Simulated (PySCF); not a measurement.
**[Lu(HCOO)4]−: forces at shaken geometries**

Aim: move all atoms of relaxed [Lu(HCOO)4]− at random and read energies and forces. The structure is generated, not taken from experiment.

Program: PySCF 2.14.0. Level of theory: BP86, Lu lcecp-1-SVP with ECP60, O def2-SVP, C def2-SVP, H def2-SVP; scalar-relativistic core potentials, no spin–orbit coupling. These are calculated values, not measurements.

2 further runs of the same task are left out: 2 for a known fault of the program.

### 1 The starting structure

17 atoms, charge -1, spin multiplicity 1.

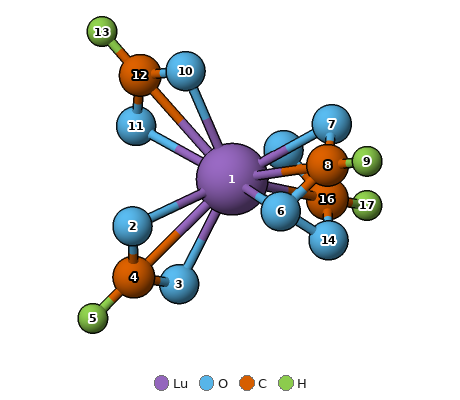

The geometry (lutetium purple, oxygen blue, carbon orange, hydrogen green); atoms are numbered from 1 in the order of the file.

As a file:

```xyz
17
charge -1, multiplicity 1
Lu    0.0000    0.0000    0.0000
O     1.8948    0.2277    1.4677
O     0.9654    2.0612    0.5899
C     1.8425    1.4826    1.3107
H     2.6084    2.1273    1.8339
O    -0.9657   -0.5898    2.0611
O    -1.8949   -1.4677    0.2277
C    -1.8422   -1.3110    1.4828
H    -2.6082   -1.8341    2.1274
O     0.9654   -2.0612   -0.5899
O     1.8948   -0.2277   -1.4677
C     1.8425   -1.4826   -1.3107
H     2.6084   -2.1273   -1.8339
O    -1.8949    1.4677   -0.2277
O    -0.9657    0.5898   -2.0611
C    -1.8422    1.3110   -1.4828
H    -2.6082    1.8341   -2.1274
```

Formal oxidation states: Lu +3. Ligands: HCOO is formate. Each metal's 14 4f electrons lie in its core potential, so multiplicities, spins and levels count the valence alone. An earlier session relaxed this geometry at BP86, Lu lcecp-1-SVP with ECP60, O def2-SVP, C def2-SVP, H def2-SVP (singlet, point group S4).

Its energy there is -796.572711 Eh.

### 2 Atoms moved at random, σ = 0.06 Å

Input file run.py (the lines that set the calculation):

```python
mol = gto.M(atom='''
Lu     0.00148    -0.04792    -0.04938
O      1.82011     0.28893     1.42050
O      0.87564     2.07776     0.55585
C      1.83468     1.45897     1.37229
H      2.57409     2.13301     1.85848
O     -0.88910    -0.59632     1.96299
O     -1.91442    -1.47470     0.24905
C     -1.76426    -1.28493     1.48401
H     -2.51076    -1.84044     2.16705
O      0.97485    -2.10264    -0.55303
O      1.97111    -0.25037    -1.48870
C      1.93799    -1.41445    -1.27621
H      2.59158    -2.14661    -1.89089
O     -1.92387     1.44980    -0.19508
O     -1.03175     0.63181    -1.96172
C     -1.79283     1.32002    -1.54049
H     -2.75453     1.79807    -2.11473''',
    basis={'Lu': 'lcecp-1-SVP', 'O': 'def2-SVP', 'C': 'def2-SVP', 'H': 'def2-SVP'},
    ecp={'Lu': 'lcecp-1-SVP'},
    charge=-1, spin=0)
mf = dft.RKS(mol, xc='B88,P86')
mf.grids.atom_grid = (50, 194)  # f atoms: unpruned, at least (60, 302)
mf = mf.density_fit()  # fitting sets: Lu AutoAux, O def2-universal-JKFIT, C def2-universal-JKFIT, H def2-universal-JKFIT
mf.conv_tol = 1e-08; mf.max_cycle = 55
mf.kernel(dm0)  # dm0: the density of the relaxed state
```

Run with:

```bash
$ OMP_NUM_THREADS=4 python run.py
```

The log of the run:

```text
init E= -796.555018083658
  HOMO = -0.112923127518893  LUMO = 0.0741790462668213  gap/eV = 5.09131
cycle= 1 E= -796.315854862406  delta_E= 0.239  |g|= 0.828  |ddm|= 1.11
  HOMO = 0.0400591976716029  LUMO = 0.0894490660895109  gap/eV = 1.34397
cycle= 2 E= -794.390138404504  delta_E= 1.93  |g|=  3.1  |ddm|= 3.11
  HOMO = -0.0845557809514434  LUMO = 0.0971203779064508  gap/eV = 4.94366
cycle= 3 E= -796.433942236917  delta_E= -2.04  |g|= 0.391  |ddm|= 2.51
  HOMO = -0.0716682334250226  LUMO = 0.0887252020438664  gap/eV = 4.36453
cycle= 4 E= -796.458584359093  delta_E= -0.0246  |g|= 0.187  |ddm|= 0.407
  HOMO = -0.0786828015094925  LUMO = 0.0855268730055364  gap/eV = 4.46837
cycle= 5 E= -796.461828224552  delta_E= -0.00324  |g|= 0.13  |ddm|= 0.203
  HOMO = -0.0788677088914547  LUMO = 0.0866765101780476  gap/eV = 4.50469
cycle= 6 E= -796.465192805576  delta_E= -0.00336  |g|= 0.0247  |ddm|= 0.11
  HOMO = -0.0785389226151113  LUMO = 0.0880383711729066  gap/eV = 4.53280
cycle= 7 E= -796.465306460803  delta_E= -0.000114  |g|= 0.00911  |ddm|= 0.0239
  HOMO = -0.0785741142707224  LUMO = 0.0880439313103541  gap/eV = 4.53391
cycle= 8 E= -796.465319734735  delta_E= -1.33e-05  |g|= 0.00419  |ddm|= 0.00876
  HOMO = -0.078655611997452  LUMO = 0.0879395586539498  gap/eV = 4.53329
cycle= 9 E= -796.465322863055  delta_E= -3.13e-06  |g|= 0.00125  |ddm|= 0.00363
  HOMO = -0.0787625575938046  LUMO = 0.0879222516255011  gap/eV = 4.53572
cycle= 10 E= -796.465323114999  delta_E= -2.52e-07  |g|= 0.000578  |ddm|= 0.00116
  HOMO = -0.0787481591256643  LUMO = 0.0879374531217009  gap/eV = 4.53575
cycle= 11 E= -796.465323176856  delta_E= -6.19e-08  |g|= 0.000193  |ddm|= 0.000506
  HOMO = -0.0787625692192174  LUMO = 0.0879399976878942  gap/eV = 4.53621
cycle= 12 E= -796.465323182563  delta_E= -5.71e-09  |g|= 0.000102  |ddm|= 0.000224
  HOMO = -0.0787572579134437  LUMO = 0.0879399910480414  gap/eV = 4.53606
cycle= 13 E= -796.465323184646  delta_E= -2.08e-09  |g|= 1.54e-05  |ddm|= 8.95e-05
  HOMO = -0.0787563129175204  LUMO = 0.0879390245076403  gap/eV = 4.53601
Extra cycle  E= -796.465323184453  delta_E= 1.93e-10  |g|= 3.42e-05  |ddm|= 4.9e-05
converged SCF energy = -796.465323184453
```

It took 16 s on 4 threads of Arm Neoverse V2, shared host.

Read off: E = -796.465323 Eh (+2.922 eV from the relaxed state), HOMO -2.14 eV, LUMO 2.39 eV, Mulliken charge on Lu1 +0.67 e, largest force component 12.752 eV/Å. 

| atom | Fx | Fy | Fz (eV/Å) |
| --- | --- | --- | --- |
| Lu1 | -0.457 | 0.862 | 0.688 |
| O2 | 1.148 | -7.024 | 1.347 |
| O3 | 2.773 | -1.297 | 2.259 |
| C4 | -3.815 | 7.675 | -3.978 |
| H5 | 0.209 | 0.137 | 0.347 |
| O6 | 2.912 | 2.302 | 2.291 |
| O7 | 0.012 | -0.084 | -0.964 |
| C8 | -3.427 | -2.812 | -0.824 |
| H9 | 0.359 | 0.368 | -0.090 |
| O10 | 2.507 | 2.624 | -1.473 |
| O11 | 0.078 | 5.117 | -0.296 |
| C12 | -2.435 | -8.130 | 0.806 |
| H13 | 0.067 | 0.464 | 0.661 |
| O14 | 0.376 | 0.220 | -2.593 |
| O15 | 10.680 | -8.967 | -8.012 |
| C16 | -12.752 | 8.939 | 9.529 |
| H17 | 1.765 | -0.395 | 0.304 |

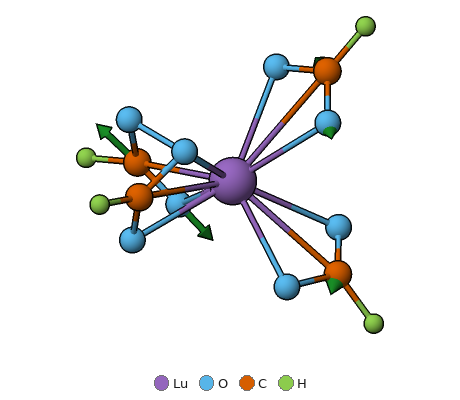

Forces as arrows, the longest for the largest force.

### 3 Atoms moved at random, σ = 0.1 Å

Input file run.py (the lines that set the calculation):

```python
mol = gto.M(atom='''
Lu     0.10606     0.05070    -0.20289
O      1.95746     0.21652     1.51428
O      0.98073     2.03691     0.53882
C      1.79820     1.52125     1.43521
H      2.68504     2.08267     1.89777
O     -1.00072    -0.61876     2.00638
O     -1.92963    -1.33980     0.30397
C     -1.91077    -1.14287     1.48743
H     -2.79340    -1.85983     2.04597
O      0.89817    -1.92951    -0.73861
O      1.86514    -0.43759    -1.35104
C      1.85933    -1.36791    -1.11319
H      2.66192    -2.23946    -1.88861
O     -1.74757     1.45730    -0.11151
O     -0.96345     0.72179    -2.17777
C     -1.90907     1.23210    -1.47564
H     -2.55745     1.61648    -2.17057''',
    basis={'Lu': 'lcecp-1-SVP', 'O': 'def2-SVP', 'C': 'def2-SVP', 'H': 'def2-SVP'},
    ecp={'Lu': 'lcecp-1-SVP'},
    charge=-1, spin=0)
mf = dft.RKS(mol, xc='B88,P86')
mf.grids.atom_grid = (50, 194)  # f atoms: unpruned, at least (60, 302)
mf = mf.density_fit()  # fitting sets: Lu AutoAux, O def2-universal-JKFIT, C def2-universal-JKFIT, H def2-universal-JKFIT
mf.conv_tol = 1e-08; mf.max_cycle = 55
mf.kernel(dm0)  # dm0: the density of the relaxed state
```

Run with:

```bash
$ OMP_NUM_THREADS=4 python run.py
```

The log of the run:

```text
init E= -796.368016230947
  HOMO = -0.162955311663174  LUMO = -0.0316245899131884  gap/eV = 3.57369
cycle= 1 E= -796.136097302704  delta_E= 0.232  |g|= 0.466  |ddm|= 1.65
  HOMO = -0.0403192848502069  LUMO = 0.0805399688237615  gap/eV = 3.28875
cycle= 2 E= -795.943243563295  delta_E= 0.193  |g|=  1.1  |ddm|= 1.38
  HOMO = -0.0734470281251774  LUMO = 0.0682071824197053  gap/eV = 3.85461
cycle= 3 E= -796.170611410739  delta_E= -0.227  |g|= 0.278  |ddm|=    1
  HOMO = -0.0733707303911297  LUMO = 0.055782900335719  gap/eV = 3.51445
cycle= 4 E= -796.181558376949  delta_E= -0.0109  |g|= 0.167  |ddm|= 0.323
  HOMO = -0.07366816309327  LUMO = 0.0547388745829471  gap/eV = 3.49413
cycle= 5 E= -796.18690203214  delta_E= -0.00534  |g|= 0.042  |ddm|= 0.149
  HOMO = -0.0751522418184806  LUMO = 0.0564716112325542  gap/eV = 3.58167
cycle= 6 E= -796.187191132815  delta_E= -0.000289  |g|= 0.0195  |ddm|= 0.0468
  HOMO = -0.0749243029899473  LUMO = 0.0566501932662528  gap/eV = 3.58032
cycle= 7 E= -796.187249087836  delta_E= -5.8e-05  |g|= 0.00958  |ddm|= 0.0205
  HOMO = -0.0749176443397774  LUMO = 0.0564901825084983  gap/eV = 3.57579
cycle= 8 E= -796.187265988663  delta_E= -1.69e-05  |g|= 0.00339  |ddm|= 0.0093
  HOMO = -0.0749403617559014  LUMO = 0.0563632315533261  gap/eV = 3.57295
cycle= 9 E= -796.187267985162  delta_E= -2e-06  |g|= 0.00121  |ddm|= 0.00339
  HOMO = -0.0749063919944615  LUMO = 0.0563410349968409  gap/eV = 3.57142
cycle= 10 E= -796.187268229917  delta_E= -2.45e-07  |g|= 0.00032  |ddm|= 0.00121
  HOMO = -0.074925525133578  LUMO = 0.0563557951751098  gap/eV = 3.57235
cycle= 11 E= -796.187268253013  delta_E= -2.31e-08  |g|= 7.75e-05  |ddm|= 0.000386
  HOMO = -0.0749211664411281  LUMO = 0.0563607010987236  gap/eV = 3.57236
cycle= 12 E= -796.187268253995  delta_E= -9.83e-10  |g|= 3.92e-05  |ddm|= 8.98e-05
  HOMO = -0.0749234881077789  LUMO = 0.0563566580340546  gap/eV = 3.57231
Extra cycle  E= -796.187268252507  delta_E= 1.49e-09  |g|= 9.47e-05  |ddm|= 0.000107
converged SCF energy = -796.187268252507
```

Wall time 15 s (4 threads of Arm Neoverse V2, shared host).

Read off: E = -796.187268 Eh (+10.488 eV from the relaxed state), HOMO -2.04 eV, LUMO 1.53 eV, Mulliken charge on Lu1 +0.64 e, largest force component 54.938 eV/Å. 

```csv
atom,Fx,Fy,Fz (eV/Å)
Lu1,-3.237,0.571,3.017
O2,-1.022,2.505,-0.030
O3,1.485,-0.219,2.127
C4,0.857,-2.621,-2.665
H5,-1.181,0.420,0.125
O6,5.519,4.191,5.023
O7,-0.948,-0.737,-6.831
C8,-5.115,-4.981,1.216
H9,1.329,1.833,-0.085
O10,-7.780,-7.852,5.330
O11,5.477,54.938,-13.934
C12,5.170,-49.386,5.108
H13,-0.376,1.126,1.940
O14,-1.407,-0.872,-5.320
O15,0.377,-0.852,0.971
C16,4.675,0.212,5.141
H17,-3.823,1.723,-1.133
```

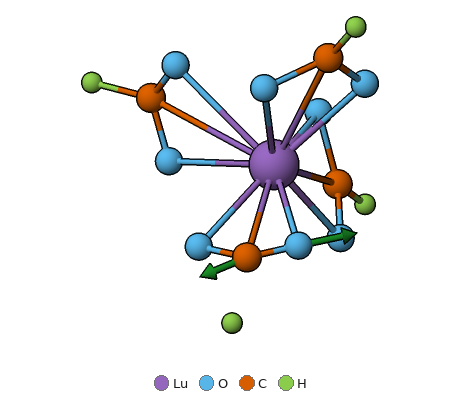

Forces as arrows, the longest for the largest force.

### 4 Atoms moved at random, σ = 0.03 Å

Input file run.py (the lines that set the calculation):

```python
mol = gto.M(atom='''
Lu     0.03659    -0.03929    -0.00566
O      1.90747     0.23478     1.46716
O      0.95908     2.06891     0.56403
C      1.81772     1.47272     1.28546
H      2.64442     2.13541     1.83600
O     -0.94966    -0.57168     2.07421
O     -1.90559    -1.50979     0.29174
C     -1.88665    -1.29675     1.48471
H     -2.61894    -1.84339     2.13804
O      0.96565    -2.03836    -0.61674
O      1.86896    -0.20263    -1.46352
C      1.87511    -1.48504    -1.31980
H      2.61085    -2.12922    -1.83262
O     -1.90190     1.45453    -0.21624
O     -0.97267     0.61379    -2.06150
C     -1.84899     1.32618    -1.54177
H     -2.60145     1.80984    -2.08348''',
    basis={'Lu': 'lcecp-1-SVP', 'O': 'def2-SVP', 'C': 'def2-SVP', 'H': 'def2-SVP'},
    ecp={'Lu': 'lcecp-1-SVP'},
    charge=-1, spin=0)
mf = dft.RKS(mol, xc='B88,P86')
mf.grids.atom_grid = (50, 194)  # f atoms: unpruned, at least (60, 302)
mf = mf.density_fit()  # fitting sets: Lu AutoAux, O def2-universal-JKFIT, C def2-universal-JKFIT, H def2-universal-JKFIT
mf.conv_tol = 1e-08; mf.max_cycle = 55
mf.kernel(dm0)  # dm0: the density of the relaxed state
```

Run with:

```bash
$ OMP_NUM_THREADS=4 python run.py
```

The log of the run:

```text
init E= -796.540482676603
  HOMO = -0.10804350382816  LUMO = 0.0835217836646395  gap/eV = 5.21276
cycle= 1 E= -796.526400834572  delta_E= 0.0141  |g|= 0.333  |ddm|= 0.489
  HOMO = -0.0336901864872168  LUMO = 0.0776946144681361  gap/eV = 3.03093
cycle= 2 E= -796.21799511257  delta_E= 0.308  |g|= 1.27  |ddm|= 1.26
  HOMO = -0.0907329080535751  LUMO = 0.0833359270165972  gap/eV = 4.73665
cycle= 3 E= -796.549721283162  delta_E= -0.332  |g|= 0.0808  |ddm|= 0.974
  HOMO = -0.0904104331890473  LUMO = 0.0833570662850766  gap/eV = 4.72845
cycle= 4 E= -796.550187361319  delta_E= -0.000466  |g|= 0.0679  |ddm|= 0.106
  HOMO = -0.0937242527390911  LUMO = 0.0835822206967759  gap/eV = 4.82475
cycle= 5 E= -796.550985038391  delta_E= -0.000798  |g|= 0.0238  |ddm|= 0.061
  HOMO = -0.092822757129981  LUMO = 0.0835833108203074  gap/eV = 4.80025
cycle= 6 E= -796.551092406456  delta_E= -0.000107  |g|= 0.00705  |ddm|= 0.0219
  HOMO = -0.0924545056955088  LUMO = 0.0836948445282424  gap/eV = 4.79327
cycle= 7 E= -796.551101333462  delta_E= -8.93e-06  |g|= 0.00167  |ddm|= 0.00633
  HOMO = -0.0926240152886924  LUMO = 0.0836912849708537  gap/eV = 4.79778
cycle= 8 E= -796.551101834896  delta_E= -5.01e-07  |g|= 0.000974  |ddm|= 0.00197
  HOMO = -0.0926442989615898  LUMO = 0.0836842275872686  gap/eV = 4.79814
cycle= 9 E= -796.551102021375  delta_E= -1.86e-07  |g|= 0.000172  |ddm|= 0.000829
  HOMO = -0.0926487639927935  LUMO = 0.0836744875373779  gap/eV = 4.79800
cycle= 10 E= -796.551102027218  delta_E= -5.84e-09  |g|= 6.17e-05  |ddm|= 0.000206
  HOMO = -0.0926531267251802  LUMO = 0.0836781593677684  gap/eV = 4.79822
Extra cycle  E= -796.551102021283  delta_E= 5.93e-09  |g|= 0.000182  |ddm|= 0.000199
converged SCF energy = -796.551102021283
```

It took 14 s on 4 threads of Arm Neoverse V2, shared host.

Result: E = -796.551102 Eh (+0.588 eV from the relaxed state), HOMO -2.52 eV, LUMO 2.28 eV, Mulliken charge on Lu1 +0.71 e, largest force component 5.669 eV/Å. 

| atom | Fx | Fy | Fz (eV/Å) |
| --- | --- | --- | --- |
| Lu1 | -0.987 | 0.723 | 0.421 |
| O2 | -0.343 | -0.671 | -0.208 |
| O3 | 0.029 | -0.441 | 0.036 |
| C4 | 1.527 | 1.700 | 0.840 |
| H5 | -1.032 | -0.585 | -0.637 |
| O6 | -1.438 | -0.886 | -0.914 |
| O7 | -0.174 | -0.379 | -3.526 |
| C8 | 2.050 | 1.029 | 3.842 |
| H9 | -0.235 | 0.222 | 0.313 |
| O10 | 0.318 | -0.752 | -0.026 |
| O11 | 0.772 | -1.246 | -0.249 |
| C12 | -1.369 | 1.824 | 0.330 |
| H13 | 0.560 | -0.173 | -0.265 |
| O14 | 0.096 | -0.182 | -2.603 |
| O15 | 0.996 | -0.800 | -1.279 |
| C16 | 1.116 | -0.720 | 5.669 |
| H17 | -1.888 | 1.337 | -1.742 |

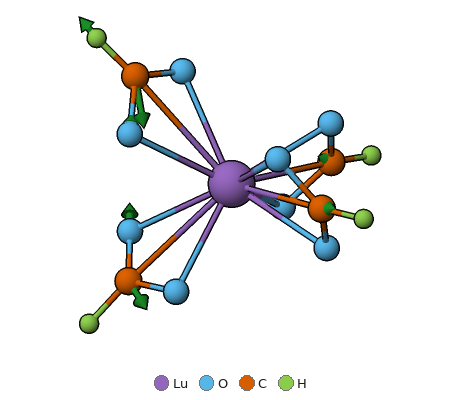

Forces as arrows, the longest for the largest force.

### 5 The displacements side by side

| σ (Å) | energy rise (eV) | harmonic estimate −½ F·u (eV) | largest force component (eV/Å) |
| --- | --- | --- | --- |
| 0.06 | 2.922 | 3.057 | 12.75 |
| 0.1 | 10.488 | 12.454 | 54.94 |
| 0.03 | 0.588 | 0.586 | 5.67 |

Every displacement raises the energy. For a harmonic well the rise equals −½ F·u; the two differ by at most 19 % here (a move with σ = 0.1 Å), from anharmonicity, the grid and the small forces left at the relaxed point. These are double-zeta-type bases without diffuse functions. Spin–orbit coupling is left out.
